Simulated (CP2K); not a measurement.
# 3-formylpyridine: bond lengths and angles

3-formylpyridine (C₆H₅NO), its geometry optimised with PBE in CP2K. Hydrogen atoms carry no label.

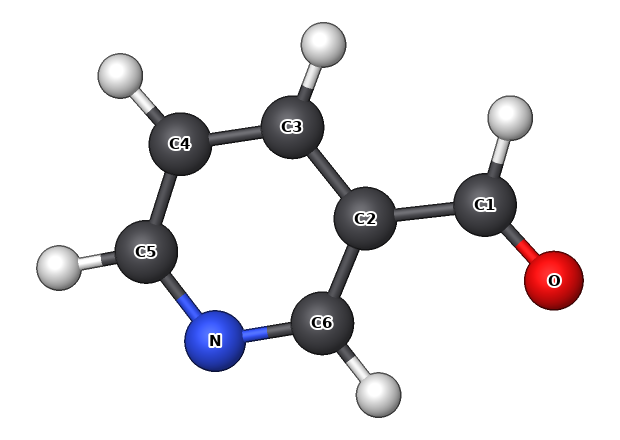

All atoms other than hydrogen lie in one plane, to within 0.01 Å. Among the bonds without hydrogen the shortest is an O–C bond with 1.225 Å, the longest a C–C bond with 1.478 Å.

| bond | length (Å) |
| --- | --- |
| O–C1 | 1.225 |
| C1–C2 | 1.478 |
| C2–C3 | 1.400 |
| C2–C6 | 1.407 |
| C3–C4 | 1.394 |
| C4–C5 | 1.399 |
| C5–N | 1.350 |
| N–C6 | 1.338 |

```
   angle  degrees
 O–C1–C2    124.6
C1–C2–C3    120.7
C1–C2–C6    120.9
C3–C2–C6    118.4
C2–C3–C4    118.6
C3–C4–C5    118.3
 C4–C5–N    124.1
 C5–N–C6    116.8
 C2–C6–N    123.7
```

Measured cost: 3.5 min on 2 threads of Arm Neoverse V2, shared host (CP2K, relaxation, PBE, C6H5NO, 13 atoms, basis TZV2P-MOLOPT).
